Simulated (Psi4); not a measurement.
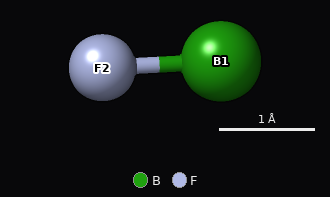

Figure 1. The input geometry (ball-and-stick view, seen at a tilt; atoms are numbered from 1 in the order of the input). Bond lengths as drawn: B–F 1.26 Å.

## Property calculation of BF

The run: property calculation of BF (13768-60-0). Method and program: B3LYP/5ZaPa-NR, RKS (Psi4 1.11).

The geometry comes from this level: PBE0-D4/def2-TZVP.

Output
```
Psi4 1.11 release

   => Loading Basis Set <=

    Name: 5ZAPA-NR
    Role: ORBITAL
    Keyword: BASIS

         ---------------------------------------------------------
                                   SCF
                              RKS Reference
                        1 Threads,   1525 MiB Core
         ---------------------------------------------------------

  ==> Geometry <==

    Molecular point group: c1
    Full point group: C_inf_v

    Geometry (in Bohr), charge = 0, multiplicity = 1:

       Center              X                  Y                   Z               Mass
    ------------   -----------------  -----------------  -----------------  -----------------
         B            0.000000000000     0.000000000000    -1.511184291666    11.009305360000
         F            0.000000000000     0.000000000000     0.875709878334    18.998403162730

  Running in c1 symmetry.

  Rotational constants: A = ************  B =      1.51595  C =      1.51595 [cm^-1]
  Rotational constants: A = ************  B =  45446.91644  C =  45446.91644 [MHz]
  Nuclear repulsion =   18.852951490513714

  Charge       = 0
  Multiplicity = 1
  Electrons    = 14
  Nalpha       = 7
  Nbeta        = 7

  ==> Algorithm <==

  SCF Algorithm Type is DF.
  DIIS enabled.
  MOM disabled.
  Fractional occupation disabled.
  Guess Type is SAD.
  Energy threshold   = 1.00e-06
  Density threshold  = 1.00e-06
  Integral threshold = 1.00e-12

  ==> Primary Basis <==

  Basis Set: 5ZAPA-NR
    Blend: 5ZAPA-NR
    Number of shells: 52
    Number of basis functions: 232
    Number of Cartesian functions: 322
    Spherical Harmonics?: true
    Max angular momentum: 5

  ==> DFT Potential <==

   => LibXC <=

    Version 7.1.2

   => Composite Functional: B3LYP <=

    B3LYP Hyb-GGA Exchange-Correlation Functional

    Deriv               =              1
    GGA                 =           TRUE
    Meta                =          FALSE

    Exchange Hybrid     =           TRUE
    MP2 Hybrid          =          FALSE

   => Exchange Functionals <=

    0.0800   Slater exchange
    0.7200         Becke 88

   => Exact (HF) Exchange <=

    0.2000               HF

   => Correlation Functionals <=

    0.1900   Vosko, Wilk & Nusair (VWN5_RPA)
    0.8100   Lee, Yang & Parr

   => LibXC Density Thresholds  <==

    XC_HYB_GGA_XC_B3LYP:  1.00E-15

   => Molecular Quadrature <=

    Radial Scheme          =       TREUTLER
    Pruning Scheme         =           NONE
    Nuclear Scheme         =       TREUTLER

    Blocking Scheme        =         OCTREE
    BS radius alpha        =              1
    Pruning alpha          =              1
    Radial Points          =             99
    Spherical Points       =            590
    Total Points           =         115222
    Total Blocks           =            933
    Max Points             =            256
    Max Functions          =            232
    Weights Tolerance      =       1.00E-15

   => Loading Basis Set <=

    Name: (5ZAPA-NR AUX)
    Role: JKFIT
    Keyword: DF_BASIS_SCF

  ==> Integral Setup <==

  DFHelper Memory: AOs need 0.174 GiB; user supplied 0.420 GiB.
  SCF_SUBTYPE=INCORE selected. In-core MEM_DF algorithm will be used.
  Using in-core AOs.

  ==> MemDFJK: Density-Fitted J/K Matrices <==

    J tasked:                   Yes
    K tasked:                   Yes
    wK tasked:                   No
    Memory [MiB]:               430
    Algorithm:                 Core
    Schwarz Cutoff:           1E-12
    Mask sparsity (%):       0.0000
    Fitting Condition:        1E-10

   => Auxiliary Basis Set <=

  Basis Set: (5ZAPA-NR AUX)
    Blend: AUG-CC-PV5Z-JKFIT
    Number of shells: 78
    Number of basis functions: 390
    Number of Cartesian functions: 600
    Spherical Harmonics?: true
    Max angular momentum: 6

  Cached 100.0% of DFT collocation blocks in 0.698 [GiB].

  Minimum eigenvalue in the overlap matrix is 1.3337722307E-05.
  Reciprocal condition number of the overlap matrix is 1.7197933555E-06.
    Using symmetric orthogonalization.

  ==> Pre-Iterations <==

  SCF Guess: Superposition of Atomic Densities via on-the-fly atomic UHF (no occupation information).

   -------------------------
    Irrep   Nso     Nmo
   -------------------------
     A        232     232
   -------------------------
    Total     232     232
   -------------------------

  ==> Iterations <==

                           Total Energy        Delta E     RMS |[F,P]|

   @DF-RKS iter SAD:  -124.26768424526031   -1.24268e+02   0.00000e+00
   @DF-RKS iter   1:  -124.69072731575562   -4.23043e-01   1.52027e-03 DIIS/ADIIS
   @DF-RKS iter   2:  -124.65882889135274    3.18984e-02   2.19782e-03 DIIS/ADIIS
   @DF-RKS iter   3:  -124.72676880437103   -6.79399e-02   3.26511e-04 DIIS/ADIIS
   @DF-RKS iter   4:  -124.72917345010160   -2.40465e-03   1.50333e-05 DIIS
   @DF-RKS iter   5:  -124.72917676587669   -3.31578e-06   4.41862e-06 DIIS
   @DF-RKS iter   6:  -124.72917713399133   -3.68115e-07   2.86559e-07 DIIS
  Energy and wave function converged.

  ==> Post-Iterations <==

   Electrons on quadrature grid:
      Ntotal   =   14.0000000268 ; deviation = 2.678e-08

    Orbital Energies [Eh]
    ---------------------

    Doubly Occupied:

       1A    -24.770364     2A     -6.856818     3A     -1.304476
       4A     -0.627488     5A     -0.537255     6A     -0.537255
       7A     -0.288642

    Virtual:

       8A     -0.051084     9A     -0.051084    10A      0.004097
      11A      0.024462    12A      0.031514    13A      0.031514
      14A      0.094478    15A      0.104848    16A      0.119014
      17A      0.119014    18A      0.119596    19A      0.119596
      20A      0.170449    21A      0.170449    22A      0.203099
      23A      0.216182    24A      0.235011    25A      0.235011
      26A      0.300599    27A      0.336204    28A      0.379568
      29A      0.379568    30A      0.410265    31A      0.410265
      32A      0.411528    33A      0.411528    34A      0.415738
      35A      0.415738    36A      0.497802    37A      0.497802
      38A      0.509697    39A      0.553112    40A      0.599379
      41A      0.599379    42A      0.670255    43A      0.678680
      44A      0.678680    45A      0.739760    46A      0.739760
      47A      0.781968    48A      0.830151    49A      0.845894
      50A      0.845894    51A      0.854951    52A      0.854951
      53A      0.912231    54A      0.912231    55A      0.994967
      56A      0.994967    57A      1.022038    58A      1.031529
      59A      1.031529    60A      1.044588    61A      1.044588
      62A      1.119633    63A      1.155132    64A      1.155132
      65A      1.171439    66A      1.171439    67A      1.180170
      68A      1.180170    69A      1.210105    70A      1.467703
      71A      1.467703    72A      1.486268    73A      1.486268
      74A      1.630447    75A      1.630447    76A      1.634272
      77A      1.702080    78A      1.738838    79A      1.738838
      80A      1.867196    81A      1.931611    82A      1.981051
      83A      1.981051    84A      2.042971    85A      2.042971
      86A      2.295452    87A      2.295452    88A      2.404147
      89A      2.404147    90A      2.407930    91A      2.407930
      92A      2.441763    93A      2.455562    94A      2.455562
      95A      2.568296    96A      2.568296    97A      2.649526
      98A      2.649526    99A      2.682900   100A      2.682900
     101A      2.733166   102A      2.733166   103A      2.746312
     104A      2.829806   105A      2.829806   106A      2.839446
     107A      2.839446   108A      2.846935   109A      2.846935
     110A      2.899277   111A      3.216381   112A      3.216381
     113A      3.256279   114A      3.542110   115A      3.542110
     116A      3.572321   117A      3.572321   118A      3.584592
     119A      3.710019   120A      3.789191   121A      3.789191
     122A      3.826144   123A      3.826144   124A      4.150530
     125A      4.239147   126A      4.239147   127A      4.363739
     128A      4.603289   129A      4.603289   130A      4.642432
     131A      4.642432   132A      4.687285   133A      4.687285
     134A      4.751816   135A      4.751816   136A      5.012133
     137A      5.012133   138A      5.030682   139A      5.369432
     140A      5.369432   141A      5.715368   142A      5.715368
     143A      5.793222   144A      5.793222   145A      5.852935
     146A      5.993124   147A      5.993124   148A      6.096309
     149A      6.096309   150A      6.106790   151A      6.136263
     152A      6.136263   153A      6.165213   154A      6.165213
     155A      6.356541   156A      6.360187   157A      6.360187
     158A      6.663236   159A      6.663236   160A      6.776251
     161A      6.776251   162A      7.079177   163A      7.194623
     164A      7.194623   165A      7.319133   166A      7.508279
     167A      7.508279   168A      7.995812   169A      7.995812
     170A      8.236085   171A      8.236087   172A      8.473020
     173A      8.473020   174A      8.910405   175A      8.913081
     176A      8.913081   177A      9.158952   178A      9.158952
     179A      9.686980   180A      9.696390   181A      9.696390
     182A      9.728210   183A      9.728210   184A     10.206210
     185A     10.206211   186A     10.363116   187A     10.716664
     188A     10.716664   189A     10.999447   190A     10.999451
     191A     11.434328   192A     12.485938   193A     12.485938
     194A     12.884913   195A     16.448784   196A     17.458733
     197A     17.458733   198A     17.475598   199A     17.475598
     200A     17.665645   201A     17.665645   202A     18.083948
     203A     18.083949   204A     18.239281   205A     18.423167
     206A     18.423167   207A     22.510499   208A     23.396787
     209A     23.396854   210A     23.501159   211A     23.501159
     212A     23.831253   213A     23.831254   214A     24.229676
     215A     24.229676   216A     24.402955   217A     24.402955
     218A     24.494297   219A     25.036425   220A     25.036425
     221A     25.209945   222A     25.338855   223A     25.338863
     224A     25.801777   225A     25.801777   226A     27.380225
     227A     28.734605   228A     28.734653   229A     29.587644
     230A     29.587644   231A     30.194129   232A     86.370762

    Final Occupation by Irrep:
              A
    DOCC [     7 ]
    NA   [     7 ]
    NB   [     7 ]

  @DF-RKS Final Energy:  -124.72917713399133

   => Energetics <=

    Nuclear Repulsion Energy =             18.8529514905137141
    One-Electron Energy =                -208.9306029506202549
    Two-Electron Energy =                  77.0213750834463724
    DFT Exchange-Correlation Energy =     -11.6729007573311492
    Empirical Dispersion Energy =           0.0000000000000000
    VV10 Nonlocal Energy =                  0.0000000000000000
    Total Energy =                       -124.7291771339913282

Computation Completed

Properties will be evaluated at   0.000000,   0.000000,   0.000000 [a0]

Properties computed using the SCF density matrix

 Multipole Moments:

 ------------------------------------------------------------------------------------
     Multipole            Electronic (a.u.)      Nuclear  (a.u.)        Total (a.u.)
 ------------------------------------------------------------------------------------

 L = 1.  Multiply by 2.5417464519 to convert [e a0] to [Debye]
 Dipole X            :          0.0000000            0.0000000            0.0000000
 Dipole Y            :          0.0000000            0.0000000            0.0000000
 Dipole Z            :          0.0561717            0.3254674            0.3816391
 Magnitude           :                                                    0.3816391

 ------------------------------------------------------------------------------------

	total time  =         11 seconds =       0.18 minutes

Properties will be evaluated at   0.000000,   0.000000,   0.000000 [a0]
OEProp: No title given, name of density matrix used for the following properties is 'SCF density'

 Multipole Moments:

 ------------------------------------------------------------------------------------
     Multipole            Electronic (a.u.)      Nuclear  (a.u.)        Total (a.u.)
 ------------------------------------------------------------------------------------

 L = 1.  Multiply by 2.5417464519 to convert [e a0] to [Debye]
 Dipole X            :          0.0000000            0.0000000            0.0000000
 Dipole Y            :          0.0000000            0.0000000            0.0000000
 Dipole Z            :          0.0561717            0.3254674            0.3816391
 Magnitude           :                                                    0.3816391

 L = 2.  Multiply by 1.3450342976 to convert [e a0^2] to [Debye ang]
 Quadrupole XX       :         -7.9377257            0.0000000           -7.9377257
 Quadrupole XY       :          0.0000000            0.0000000            0.0000000
 Quadrupole XZ       :         -0.0000000            0.0000000           -0.0000000
 Quadrupole YY       :         -7.9377257            0.0000000           -7.9377257
 Quadrupole YZ       :         -0.0000000            0.0000000           -0.0000000
 Quadrupole ZZ       :        -28.9074629           18.3201999          -10.5872630
 Traceless XX        :          6.9899124           -6.1067333            0.8831791
 Traceless YY        :          6.9899124           -6.1067333            0.8831791
 Traceless ZZ        :        -13.9798248           12.2134666           -1.7663582

 ------------------------------------------------------------------------------------
  Mulliken Charges: (a.u.)
   Center  Symbol    Alpha    Beta     Spin     Total
       1     B     2.36995  2.36995  0.00000  0.26011
       2     F     4.63005  4.63005  0.00000 -0.26011

   Total alpha =  7.00000, Total beta =  7.00000, Total charge =  0.00000

  Lowdin Charges: (a.u.)
   Center  Symbol    Alpha    Beta     Spin     Total
       1     B     2.77872  2.77872  0.00000 -0.55745
       2     F     4.22128  4.22128  0.00000  0.55745

  Total alpha =  7.00000, Total beta =  7.00000, Total charge =  0.00000
```

Standard output
```
b3lyp/5ZaPa-NR energy: -124.7291771340 Eh
```

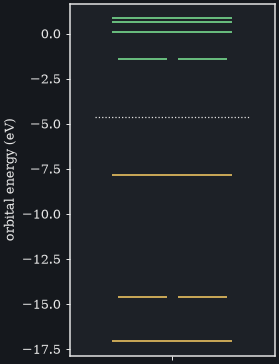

Figure 2. Orbital energies near the frontier; the dotted line parts filled from empty levels, and levels within 0.02 eV of each other stand side by side. Highest filled −7.85 eV, lowest empty −1.39 eV, 6.46 eV apart.

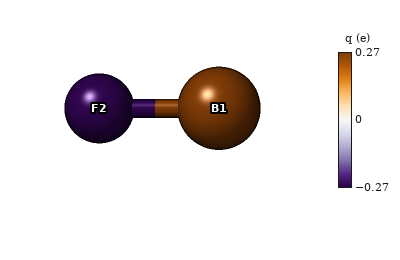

Figure 3. Mulliken charges, as the colour of each atom (ball-and-stick view, seen on its broad side; atoms are numbered from 1 in the order of the input; Mulliken charges depend strongly on the basis). By element: B +0.26 and F −0.26 e.

This output came from the following input.

The input (calc.py)
```python
import psi4

psi4.set_memory('1600 MB')
psi4.set_num_threads(1)
psi4.set_output_file('bf.out', False)

mol = psi4.geometry("""
0 1
B      0.00000000     0.00000000    -0.01766894
F      0.00000000     0.00000000     2.36922523
units bohr
symmetry c1
""")

options = {'puream': True, 'scf_type': 'df', 'dft_radial_points': 99, 'dft_spherical_points': 590}
psi4.set_options(options)

e, wfn = psi4.energy("b3lyp/5ZaPa-NR", molecule=mol, return_wfn=True)
psi4.oeprop(wfn, "DIPOLE", "QUADRUPOLE", "MULLIKEN_CHARGES", "LOWDIN_CHARGES")
print(f'b3lyp/5ZaPa-NR energy: {e:.10f} Eh')
```

Launched with:
```bash
python calc.py
```

Key numbers

- outcome: converged
- total energy: −124.729177 hartree
- basis functions: 232
- HOMO: −7.85 eV
- LUMO: −1.39 eV
- dipole moment: 0.97 D
- hardware: 1 thread of Intel Xeon @ 3.00GHz (Skylake/Cascade Lake), 16 GiB of memory available, shared host
- wall time: 13 s
- peak memory: 1.3 GiB
